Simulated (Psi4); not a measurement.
**UPBE0/def2-SVPD run of Si2H3F (SMILES F[Si][SiH3])**

What is the vertical triplet–singlet gap of Si2H3F at UPBE0/def2-SVPD? 

The results are computed with Psi4 1.11.

### 1 The structure to begin with

The species is Si2H3F (6 atoms), meant as a triplet with charge 0. SMILES: `F[Si][SiH3]`. The coordinates come from a GFN2-xTB relaxation.

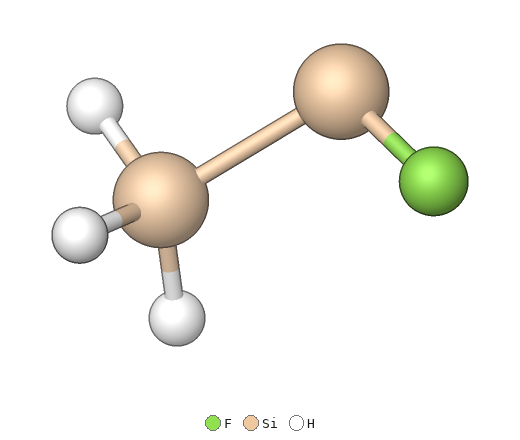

The structure, seen from a chosen angle (fluorine green, silicon light orange, hydrogen white).

### 2 A single-point energy at UPBE0/def2-SVPD

Input file job.inp:

```
memory 1600 mb

molecule mol {
  0 3
  F      0.57750030    -4.28005960     2.37274012
  Si     2.23507357    -2.19280040     0.70373401
  Si    -0.33419807     1.02065998    -0.51547949
  H     -2.45076691     0.34007511    -2.18471237
  H      1.45756466     2.60171824    -1.90688484
  H     -1.48517356     2.51042557     1.53060257
  units bohr
  symmetry c1
  no_reorient
  no_com
}

set {
  basis def2-SVPD
  reference uks
  puream true
  e_convergence 1e-09
  d_convergence 1e-08
  scf_type pk
  dft_radial_points 99
  dft_spherical_points 590
  maxiter 200
}

energy_value = energy('pbe0')
```

Launch:

```sh
psi4 -i job.inp -o job.out -n 1
```

job.out:

```text
[...]
  Running in c1 symmetry.
[...]
  Nuclear repulsion =  132.965292049810330
[...]
  Multiplicity = 3
[...]
  Nalpha       = 21
  Nbeta        = 19
[...]
    Number of basis functions: 95
[...]
   @UKS iter   1:  -679.90918324289055   -4.01682e-01   4.27695e-03 ADIIS/DIIS
[...]
   @UKS iter  12:  -679.98786358186010   -2.50111e-11   9.34238e-09 DIIS
[...]
   @S^2 Observed:                2.004046958E+00
[...]
    Orbital Energies [Eh]
    ---------------------
    Alpha Occupied:
       1A    -66.304733     2A    -66.260830     3A    -24.779033
       4A     -5.390612     5A     -5.353833     6A     -3.729316
       7A     -3.728826     8A     -3.726483     9A     -3.692948
      10A     -3.689937    11A     -3.689643    12A     -1.195200
      13A     -0.606918    14A     -0.542870    15A     -0.462891
      16A     -0.461451    17A     -0.426171    18A     -0.379452
      19A     -0.377395    20A     -0.280058    21A     -0.207003
    Alpha Virtual:
      22A     -0.031376    23A      0.011153    24A      0.017104
      25A      0.032733    26A      0.039704    27A      0.076500
[...]
  @UKS Final Energy:  -679.98786358186010
   => Energetics <=
    Nuclear Repulsion Energy =            132.9652920498103299
    One-Electron Energy =               -1207.5896069374575745
    Two-Electron Energy =                 434.7174569240283404
    DFT Exchange-Correlation Energy =     -40.0810056182413419
    Empirical Dispersion Energy =           0.0000000000000000
    VV10 Nonlocal Energy =                  0.0000000000000000
    Total Energy =                       -679.9878635818602106
[...]
 Multipole Moments:
 ------------------------------------------------------------------------------------
     Multipole            Electronic (a.u.)      Nuclear  (a.u.)        Total (a.u.)
 ------------------------------------------------------------------------------------
 L = 1.  Multiply by 2.5417464519 to convert [e a0] to [Debye]
 Dipole X            :        -29.1418493           29.3313839            0.1895346
 Dipole Y            :         49.9335015          -49.4782834            0.4552181
 Dipole Z            :        -21.7482183           21.4292297           -0.3189886
 Magnitude           :                                                    0.5872824
[...]
```

Wall time 20 s (1 thread of Intel Xeon 6975P-C (Granite Rapids), shared host); peak memory 0.77 GiB.

### 3 The singlet: energy and gradient at PBE0/def2-SVPD

Input file calc.py:

```python
import psi4

psi4.set_memory(1600000000)
psi4.set_num_threads(1)
psi4.set_output_file('fh3si2.out', False)

geom = psi4.geometry("""
0 1
F
Si 1 1.664158
Si 2 2.270779 1 109.40445
H 3 1.471208 2 116.30132 1 -62.35626
H 3 1.463265 4 109.33924 2 112.95568
H 3 1.471322 5 109.40043 4 -114.41335
symmetry c1
""")

psi4.set_options({
    'basis': 'def2-SVPD',
    'puream': True,
    'e_convergence': 1e-09,
    'd_convergence': 1e-08,
    'scf_type': 'pk',
    'dft_radial_points': 99,
    'dft_spherical_points': 590,
})

e, wfn = psi4.gradient("pbe0", return_wfn=True)
psi4.oeprop(wfn, "MAYER_INDICES", "LOWDIN_CHARGES", "QUADRUPOLE")
print('gradient / Eh bohr^-1')
print(e.np.round(6))
print(f'energy = {wfn.energy():.10f} Eh')
```

Launch:

```sh
python calc.py
```

fh3si2.out:

```text
[...]
  Running in c1 symmetry.
[...]
  Nuclear repulsion =  132.965272272676287
[...]
  Multiplicity = 1
[...]
  Nalpha       = 20
  Nbeta        = 20
[...]
    Number of basis functions: 95
[...]
   @RKS iter   1:  -679.94193565536580   -4.34434e-01   4.30273e-03 ADIIS/DIIS
[...]
   @RKS iter  10:  -680.01422510328564   -1.04592e-11   7.04530e-09 DIIS
[...]
    Orbital Energies [Eh]
    ---------------------
    Doubly Occupied:
       1A    -66.306299     2A    -66.232165     3A    -24.782678
       4A     -5.390340     5A     -5.330197     6A     -3.730907
       7A     -3.726981     8A     -3.721246     9A     -3.666964
      10A     -3.666912    11A     -3.666439    12A     -1.196877
      13A     -0.595373    14A     -0.538521    15A     -0.460673
      16A     -0.460098    17A     -0.410075    18A     -0.372492
      19A     -0.370689    20A     -0.235526
[...]
  @RKS Final Energy:  -680.01422510328564
   => Energetics <=
    Nuclear Repulsion Energy =            132.9652722726762875
    One-Electron Energy =               -1207.8156673741309532
    Two-Electron Energy =                 434.9138275158391025
    DFT Exchange-Correlation Energy =     -40.0776575176699197
    Empirical Dispersion Energy =           0.0000000000000000
    VV10 Nonlocal Energy =                  0.0000000000000000
    Total Energy =                       -680.0142251032855256
[...]
  -Total Gradient:
     Atom            X                  Y                   Z
    ------   -----------------  -----------------  -----------------
       1        0.000013937402     0.009398681742    -0.003029234308
       2        0.000018742810    -0.044724915121     0.008939160514
       3        0.000013007560     0.028719449995     0.004236779878
       4        0.010382750609     0.003654959761     0.001435823103
       5       -0.000086843980    -0.000680319159    -0.013084335432
       6       -0.010341589247     0.003677881674     0.001453827015
[...]
 Multipole Moments:
 ------------------------------------------------------------------------------------
     Multipole            Electronic (a.u.)      Nuclear  (a.u.)        Total (a.u.)
 ------------------------------------------------------------------------------------
 L = 1.  Multiply by 2.5417464519 to convert [e a0] to [Debye]
 Dipole X            :         -0.0043334            0.0028782           -0.0014552
 Dipole Y            :          5.3834233           -5.7292090           -0.3457857
 Dipole Z            :         -4.1546526            4.5605676            0.4059150
 Magnitude           :                                                    0.5332325
 L = 2.  Multiply by 1.3450342976 to convert [e a0^2] to [Debye ang]
 Quadrupole XX       :        -32.7681553            9.7230915          -23.0450638
 Quadrupole XY       :         -0.0043109            0.0028524           -0.0014585
[...]
```

The script printed:

```text
Memory set to   1.490 GiB by Python driver.
  Threads set to 1 by Python driver.
gradient / Eh bohr^-1
[[ 1.4000e-05  9.3990e-03 -3.0290e-03]
 [ 1.9000e-05 -4.4725e-02  8.9390e-03]
 [ 1.3000e-05  2.8719e-02  4.2370e-03]
 [ 1.0383e-02  3.6550e-03  1.4360e-03]
 [-8.7000e-05 -6.8000e-04 -1.3084e-02]
 [-1.0342e-02  3.6780e-03  1.4540e-03]]
energy = -680.0142251033 Eh
```

It took 18 s on 1 thread of Intel Xeon 6975P-C (Granite Rapids), shared host; peak memory 0.77 GiB.

### 4 What came out

Level: UPBE0/def2-SVPD.

| quantity | value |
| --- | --- |
| triplet: total energy | -679.98786 Eh |
| triplet: dipole moment | 1.49 D |
| triplet: HOMO energy (highest over α and β) | -5.63 eV |
| triplet: LUMO energy (lowest over α and β) | -3.88 eV |
| triplet: ⟨S²⟩ | 2.004 |
| singlet: total energy | -680.01423 Eh |
| singlet: dipole moment | 1.36 D |
| singlet: HOMO energy | -6.41 eV |
| singlet: LUMO energy | -3.26 eV |
| singlet: HOMO–LUMO gap | 3.15 eV |
| singlet: largest force on an atom | 2.345 eV/Å |
| vertical energy of the singlet above the triplet | -0.717 eV |

In words: At this shape the singlet lies 0.72 eV (69.2 kJ/mol) below the triplet.
